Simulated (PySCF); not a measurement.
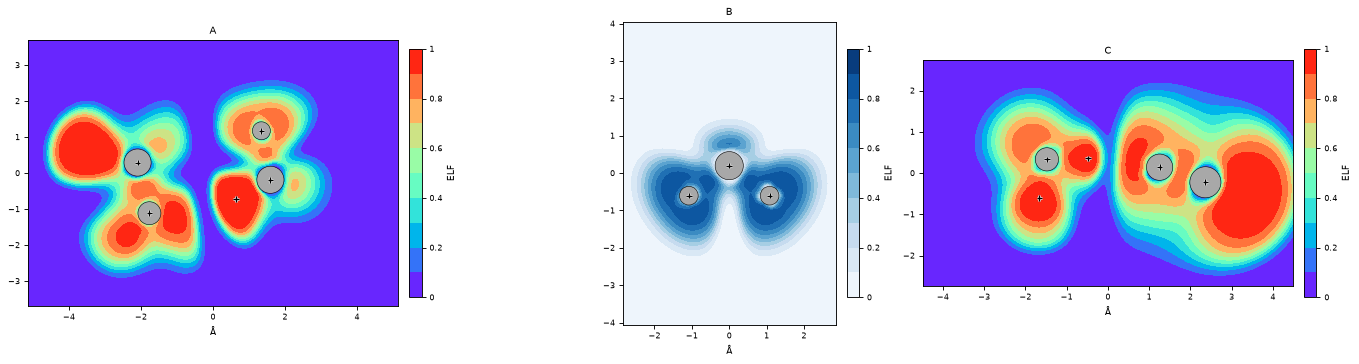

The electron localisation function of 3 systems, each on a plane through atoms (crosses mark nuclei in the plane; grey discs cover the cores).

Level of theory: wB97M-D3(BJ)/def2-TZVPD, SCF density, gas phase in PySCF.

System 1: CH3F···CH5N (SMILES CF.CN), the plane of atoms F2, C1 and H3. Geometry: PBE0-D3(BJ)/def2-SVPD.

```xyz
12

C     0.2288    0.0028   -0.1337
F     0.6548    1.0472   -0.9359
H     0.7049   -0.9274   -0.4775
H     0.5174    0.2202    0.9049
H    -0.8656   -0.0711   -0.2079
C     2.6667   -1.3677   -2.5916
N     2.2953   -2.3898   -1.6287
H     2.9034   -0.4335   -2.0643
H     3.5271   -1.6244   -3.2365
H     1.8095   -1.1504   -3.2435
H     2.0194   -3.2524   -2.0866
H     3.0666   -2.6162   -1.0092
```

System 2: CHF3···Cl (SMILES FC(F)F.[Cl-]) (charge −1), the plane of atoms F1, C2 and F3. Geometry: PBE0-D3(BJ)/def2-SVPD.

```xyz
6

F     1.1381   -0.5685   -0.5015
C    -0.0035    0.0524   -0.1491
F    -0.8003   -0.8831    0.4010
F    -0.5993    0.4497   -1.2890
H     0.1809    0.9050    0.5453
Cl    0.5395    2.5905    1.9045
```

System 3: H2O···CN (charge −1), the molecular plane. Geometry: PBE0-D3(BJ)/def2-TZVPD.

```yaml
atoms:
  - { symbol: O, position_ang: [0.1445, 0.2969, -0.4437] }
  - { symbol: H, position_ang: [0.9143, -0.0629, 0.0008] }
  - { symbol: H, position_ang: [-0.5691, -0.3528, -0.1852] }
  - { symbol: C, position_ang: [-2.1606, -2.5366, 0.8691] }
  - { symbol: N, position_ang: [-1.6367, -1.6089, 0.3903] }
```

Question: Which map belongs to which system?

Answer: Panel A is system 1, CH3F···CH5N: the plane holds C, F, H and N. N7···H3 (2.45 Å): the ELF dips to about 0.05 between them. Panel B is system 2, CHF3···Cl: the plane holds F and C. C–F (1.35 Å): the ELF peaks at about 0.85 between the atoms: a polar covalent bond. Panel C is system 3, H2O···CN: the plane holds O, H, C and N. N5···H3 (1.75 Å): the ELF dips to about 0.20 between them: a closed-shell contact with the geometry of a hydrogen bond.

Time and hardware: 3 timed runs behind this (inputs of 5 to 12 atoms) needed 8.8 to 76 s of wall time each, on one thread of various Arm Neoverse and Intel Xeon processors. The hosts were shared with other jobs, which can slow a run.
